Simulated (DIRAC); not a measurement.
**BHandH/3-21G run of CaO**

Aim: a point of an energy scan of CaO. 

The results are computed with DIRAC 26.1 (patched).

18 further runs of the same task are left out: 2 that didn't finish, 16 set aside as unsound or not needed.

**1. The structure to begin with**

CaO has 2 atoms, charge 0, and is taken as a singlet.

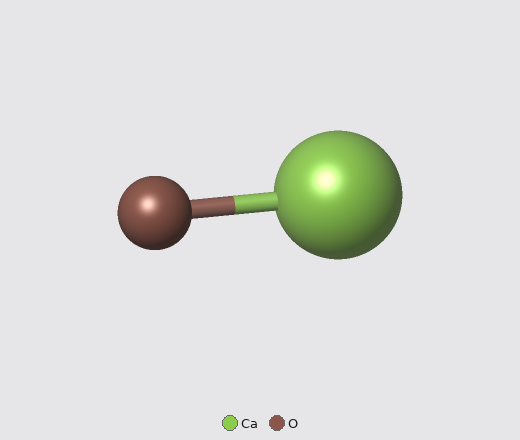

The structure, seen from a chosen angle (calcium green, oxygen brown).

**2. A point of an energy scan at BHandH/3-21G**

Contents of CaO.xyz:

```xyz
2
CaO
Ca      0.00000000      0.00000000      0.00000000
O       0.00000000      0.00000000      3.74150239
```

Contents of scf.inp:

```
**DIRAC
.TITLE
 CaO none BHandH
.WAVE FUNCTION
**HAMILTONIAN
.NONREL
.DFTAUTO
BHANDH
**INTEGRALS
.NUCMOD
 1
**WAVE FUNCTION
.SCF
**MOLECULE
*BASIS
.DEFAULT
3-21G
*COORDINATES
.UNITS
AU
*END OF
```

Started as:

```bash
$ pam --inp=scf.inp --mol=CaO.xyz --noarch --mw=163 --aw=368
```

Log:

```text
[...]
It.    1    -398.0277436020      0.00D+00  0.00D+00  0.00D+00               0.00685400s   Atom. scrpot
[...]
It.   17    -747.1516867562     -6.82D-13  1.18D-07  5.92D-09   DIIS   9    0.04800000s   LL
[...]
* Convergence after   17 iterations.
[...]
                                   TOTAL ENERGY
                                   ------------
   Charge of molecule : 0
   Electronic energy                        :    -789.91525692729965
   Other contributions to the total energy
   Nuclear repulsion energy                 :      42.76357017107237
[...]
   Total energy                             :    -747.15168675622726
[...]
  * Closed shell, f = 1.0000
-145.6211326299191  ( 2)    -19.3370192873050  ( 2)    -15.8707570266803  ( 2)    -12.8695097214022  ( 2)     -1.9935287114697  ( 2)
  -1.2077666306825  ( 2)     -0.8543444497787  ( 2)     -0.1969047133802  ( 2)
  * Virtual eigenvalues, f = 0.0000
  -0.0695425319854  ( 2)      0.0426293786062  ( 2)      0.0754356316285  ( 2)      0.1682588218243  ( 2)      1.7194794492774  ( 2)
[...]
  * Closed shell, f = 1.0000
 -12.8695982279056  ( 2)     -1.1995108387136  ( 2)     -0.2284518479416  ( 2)
  * Virtual eigenvalues, f = 0.0000
   0.0076728084190  ( 2)      0.1048028765169  ( 2)      1.6855576958180  ( 2)
[...]
  * Closed shell, f = 1.0000
 -12.8695982279056  ( 2)     -1.1995108387136  ( 2)     -0.2284518479416  ( 2)
  * Virtual eigenvalues, f = 0.0000
   0.0076728084190  ( 2)      0.1048028765169  ( 2)      1.6855576958180  ( 2)
[...]
* HOMO - LUMO gap:
    E(LUMO) :    -0.06954253 au (symmetry A1 )
  - E(HOMO) :    -0.19690471 au (symmetry A1 )
  ------------------------------------------
    gap     :     0.12736218 au
[...]
```

Wall time 1 s (1 thread of Arm Neoverse V1, shared host).

**3. Summary of results**

At BHandH/3-21G:

```
     quantity          value
 total energy  -747.15169 Eh
  HOMO energy       -5.36 eV
  LUMO energy       -1.89 eV
HOMO–LUMO gap        3.47 eV
```
